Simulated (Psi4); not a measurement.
# triplet C3HN: levels of theory compared

We compute a comparison of 6 runs (UHF/STO-3G, U-wB97X-V/def2-SVPD, U-wB97X/def2-SVPD, UB3LYP/def2-SVPD, UTPSSh/def2-SVPD, UCCSD/def2-SVPD) of triplet C3HN. 

The results are computed with Psi4 1.11.

4 further runs of the same task are left out: 4 set aside as unsound or not needed.

### Step 1. The structure to begin with

C3HN: 5 atoms, total charge 0, spin state triplet. As SMILES of the parent species, `C#CC#N`. The coordinates come from a PBE0-D4/def2-TZVP relaxation. That shape belongs to the parent species and isn't relaxed for this state.

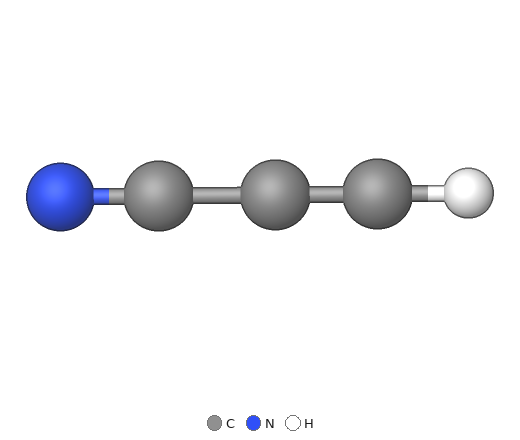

Viewed from a chosen angle; carbon grey, nitrogen blue, hydrogen white.

### Step 2. Energy and forces at UHF/STO-3G (run 1)

input.dat

```
memory 1600 mb

molecule {
  0 3
  C     -0.137800     1.253000     0.148800
  C     -0.000300     0.068900     0.002100
  C      0.157500    -1.280600    -0.165000
  N      0.291100    -2.418400    -0.305600
  H     -0.260600     2.303500     0.278300
  units angstrom
  symmetry c1
  no_reorient
  no_com
}

set globals {
  basis         STO-3G
  reference     uhf
  puream        true
  e_convergence 1e-09
  d_convergence 1e-08
  scf_type      pk
  maxiter       100
}

E, wfn = gradient("scf", return_wfn=True)
oeprop(wfn, "WIBERG_LOWDIN_INDICES", "MULLIKEN_CHARGES", "DIPOLE")
print_variables()
```

Run with:

```console
psi4 -i input.dat -o output.dat -n 1
```

output.dat:

```text
[...]
  Running in c1 symmetry.
[...]
  Nuclear repulsion =   77.250015080974151
[...]
  Multiplicity = 3
[...]
  Nalpha       = 14
  Nbeta        = 12
[...]
    Number of basis functions: 21
[...]
   @UHF iter   1:  -166.07668890660642   -1.94598e+00   1.93539e-02 DIIS/ADIIS
[...]
   @UHF iter  25:  -166.23364343971599   -1.30740e-12   4.83306e-09 DIIS
[...]
   @S^2 Observed:                2.289261246E+00
[...]
  @UHF Final Energy:  -166.23364343971599
   => Energetics <=
    Nuclear Repulsion Energy =             77.2500150809741513
    One-Electron Energy =                -378.0718695581949191
    Two-Electron Energy =                 134.5882110375047773
    Total Energy =                       -166.2336434397159906
  UHF NO Occupations:
  HONO-2 :   12  A 1.9324829
  HONO-1 :   13  A 1.0000000
[...]
  -Total Gradient:
     Atom            X                  Y                   Z
    ------   -----------------  -----------------  -----------------
       1        0.030096436615    -0.259996367967    -0.032371509764
       2       -0.036070303071     0.310566100904     0.038584771560
       3        0.024550375239    -0.209547871754    -0.025955915776
       4       -0.018426049586     0.157151575196     0.019439294212
       5       -0.000150459196     0.001826563622     0.000303359768
[...]
 Multipole Moments:
 ------------------------------------------------------------------------------------
     Multipole            Electronic (a.u.)      Nuclear  (a.u.)        Total (a.u.)
 ------------------------------------------------------------------------------------
 L = 1.  Multiply by 2.5417464519 to convert [e a0] to [Debye]
 Dipole X            :         -3.7397578            3.5781964           -0.1615614
 Dipole Y            :         28.5486078          -27.1695374            1.3790704
 Dipole Z            :          3.8467884           -3.6764622            0.1703262
 Magnitude           :                                                    1.3989097
[...]
  Mulliken Charges: (a.u.)
   Center  Symbol    Alpha    Beta     Spin     Total
       1     C     3.46027  2.58896  0.87131 -0.04923
       2     C     3.50979  2.46906  1.04073  0.02115
       3     C     2.52074  3.42443 -0.90369  0.05484
       4     N     4.12490  3.03882  1.08608 -0.16372
       5     H     0.38430  0.47874 -0.09444  0.13696
   Total alpha = 14.00000, Total beta = 12.00000, Total charge = -0.00000
  Wiberg Bond Indices using Orthogonal Lowdin Orbitals:
  Total Bond Index:
[...]
```

Wall time 2.6 s (1 thread of AMD EPYC 7R43 (Zen 3), shared host); peak memory 0.18 GiB.

### Step 3. A single-point energy at U-wB97X-V/def2-SVPD (run 2)

job.py

```python
import psi4

psi4.set_memory('1600 MB')
psi4.set_num_threads(1)
psi4.core.set_output_file('psi4.out', False)

mol = psi4.geometry("""
0 3
C     -0.137800     1.253000     0.148800
C     -0.000300     0.068900     0.002100
C      0.157500    -1.280600    -0.165000
N      0.291100    -2.418400    -0.305600
H     -0.260600     2.303500     0.278300
symmetry c1
""")

options = {'basis': 'def2-SVPD', 'reference': 'uks', 'puream': True, 'e_convergence': 1e-09, 'd_convergence': 1e-08, 'scf_type': 'pk', 'dft_radial_points': 99, 'dft_spherical_points': 590, 'maxiter': 100}
psi4.set_options(options)

result, w = psi4.energy('WB97X-V', molecule=mol, return_wfn=True)
print(f'WB97X-V energy: {result:.10f} Eh')
```

Run with:

```console
python job.py
```

psi4.out:

```text
[...]
  Running in c1 symmetry.
[...]
  Nuclear repulsion =   77.250015080974137
[...]
  Multiplicity = 3
[...]
  Nalpha       = 14
  Nbeta        = 12
[...]
    Number of basis functions: 88
[...]
   @UKS iter   1:  -169.13671958295572   -7.80343e-01   4.20989e-03 DIIS/ADIIS
[...]
   @UKS iter  21:  -169.21612465090968   -7.36122e-12   6.46844e-09 DIIS
[...]
   @S^2 Observed:                2.013742723E+00
[...]
    Orbital Energies [Eh]
    ---------------------
    Alpha Occupied:
       1A    -14.451230     2A    -10.372897     3A    -10.358924
       4A    -10.350954     5A     -1.073205     6A     -0.980019
       7A     -0.811939     8A     -0.688593     9A     -0.563695
      10A     -0.531600    11A     -0.510288    12A     -0.482187
      13A     -0.436549    14A     -0.241962
    Alpha Virtual:
      15A      0.016727    16A      0.074920    17A      0.104942
      18A      0.157203    19A      0.172203    20A      0.202247
      21A      0.231509    22A      0.266376    23A      0.267707
      24A      0.267869    25A      0.286322    26A      0.306843
[...]
  @UKS Final Energy:  -169.21612465090968
   => Energetics <=
    Nuclear Repulsion Energy =             77.2500150809741370
    One-Electron Energy =                -379.3194131834227392
    Two-Electron Energy =                 149.0558644835842301
    DFT Exchange-Correlation Energy =     -16.3084765305751382
    Empirical Dispersion Energy =           0.0000000000000000
    VV10 Nonlocal Energy =                  0.1058854985298392
    Total Energy =                       -169.2161246509096770
[...]
 Multipole Moments:
 ------------------------------------------------------------------------------------
     Multipole            Electronic (a.u.)      Nuclear  (a.u.)        Total (a.u.)
 ------------------------------------------------------------------------------------
 L = 1.  Multiply by 2.5417464519 to convert [e a0] to [Debye]
 Dipole X            :          0.1360897           -0.3192847           -0.1831950
 Dipole Y            :         -1.1704756            2.7353105            1.5648349
 Dipole Z            :         -0.1447983            0.3381480            0.1933497
 Magnitude           :                                                    1.5873415
[...]
```

On the terminal:

```text
WB97X-V energy: -169.2161246509 Eh
```

It took 2.3 min on 1 thread of AMD EPYC 7R43 (Zen 3), shared host; peak memory 1 GiB.

Runs 3 to 5 aren't shown in full; the table further down has their settings and results.

### Step 4. The energy at UCCSD/def2-SVPD (run 6)

input.in

```
memory 1600 MB

molecule {
  0 3
  C     -0.26040426     2.36782683     0.28119125
  C     -0.00056692     0.13020213     0.00396842
  C      0.29763186    -2.41998328    -0.31180481
  N      0.55009927    -4.57011366    -0.57750030
  H     -0.49246263     4.35298413     0.52591078
  units au
  symmetry c1
}

set basis def2-SVPD
set reference uhf
set puream true
set e_convergence 1e-09
set d_convergence 1e-08
set scf_type pk
set num_frozen_docc 4
set maxiter 100

E = energy("ccsd")
```

Run with:

```console
psi4 input.in input.out -n 1
```

input.out:

```text
[...]
  Running in c1 symmetry.
[...]
  Nuclear repulsion =   77.250015157316142
[...]
  Multiplicity = 3
[...]
  Nalpha       = 14
  Nbeta        = 12
[...]
    Number of basis functions: 88
[...]
   @UHF iter   1:  -168.17941219805726   -9.51626e-01   3.37858e-03 ADIIS/DIIS
[...]
   @UHF iter  27:  -168.27535873084324   -2.68017e-11   9.54882e-09 DIIS
[...]
   @S^2 Observed:                2.165824100E+00
[...]
    Orbital Energies [Eh]
    ---------------------
    Alpha Occupied:
       1A    -15.603436     2A    -11.331597     3A    -11.313407
       4A    -11.288763     5A     -1.257616     6A     -1.152155
       7A     -0.919915     8A     -0.768244     9A     -0.640262
      10A     -0.600332    11A     -0.559016    12A     -0.547265
      13A     -0.465417    14A     -0.277435
    Alpha Virtual:
      15A      0.073639    16A      0.079535    17A      0.114995
      18A      0.171348    19A      0.222567    20A      0.244172
      21A      0.262260    22A      0.289411    23A      0.289502
      24A      0.306573    25A      0.333006    26A      0.334923
[...]
  @UHF Final Energy:  -168.27535873084324
   => Energetics <=
    Nuclear Repulsion Energy =             77.2500151573161418
    One-Electron Energy =                -378.9586443137262677
    Two-Electron Energy =                 133.4332704255668602
    Total Energy =                       -168.2753587308432373
  UHF NO Occupations:
  HONO-2 :   12  A 1.9552302
  HONO-1 :   13  A 1.0000000
[...]
 Multipole Moments:
 ------------------------------------------------------------------------------------
     Multipole            Electronic (a.u.)      Nuclear  (a.u.)        Total (a.u.)
 ------------------------------------------------------------------------------------
 L = 1.  Multiply by 2.5417464519 to convert [e a0] to [Debye]
 Dipole X            :          0.1207802           -0.3192847           -0.1985045
 Dipole Y            :         -1.0395615            2.7353105            1.6957490
 Dipole Z            :         -0.1285802            0.3381480            0.2095678
 Magnitude           :                                                    1.7201417
[...]
      * MP2 total energy                      = -168.748958892185499
[...]
      * CCSD total energy                     = -168.794812053373505
[...]
```

It took 85 s on 1 thread of AMD EPYC 7R43 (Zen 3), shared host; peak memory 0.71 GiB.

### Step 5. The series

```csv
run,level,task,integration grid,energy (Eh),dipole moment (D),HOMO energy (eV),LUMO energy (eV),wall time
1,UHF/STO-3G,gradient,–,-166.233643,3.56,-5.08,2.56,2.6 s
2,U-wB97X-V/def2-SVPD,energy,99 radial × 590 angular,-169.216125,4.03,-6.58,-4.07,2.3 min
3,U-wB97X/def2-SVPD,energy,99 radial × 590 angular,-169.221708,4.14,-6.68,-4.02,45 s
4,UB3LYP/def2-SVPD,energy,99 radial × 590 angular,-169.287307,3.83,-4.32,–,31 s
5,UTPSSh/def2-SVPD,gradient,99 radial × 590 angular,-169.296600,3.82,-3.94,–,1.7 min
6,UCCSD/def2-SVPD,energy,–,-168.794812,–,-7.55,-1.01,85 s
```

### Step 6. Summary of results

```
                                                         quantity          value
                                              run 6: total energy  -168.79481 Eh
run 6: HOMO energy (Hartree–Fock orbitals) (highest over α and β)       -7.55 eV
 run 6: LUMO energy (Hartree–Fock orbitals) (lowest over α and β)       -1.01 eV
               run 6: correlation energy (4 core orbitals frozen)     -519.5 mEh
                         run 6: ⟨S²⟩ of the reference determinant          2.166
                                             run 6: T1 diagnostic          0.060
```

What this shows: Over runs 1, 2, 3, 4, 5 the dipole moment (its size) runs from 3.56 D (UHF/STO-3G) to 4.14 D (U-wB97X/def2-SVPD). The two ends differ in method and basis. Totals of different functionals can't be ranked against each other. In run 1 the basis is minimal, so the values are rough. Spin contamination of the reference: run 1 ⟨S²⟩ = 2.29, run 6 ⟨S²⟩ = 2.17. All runs together took 6.7 min, the longest 2.3 min.
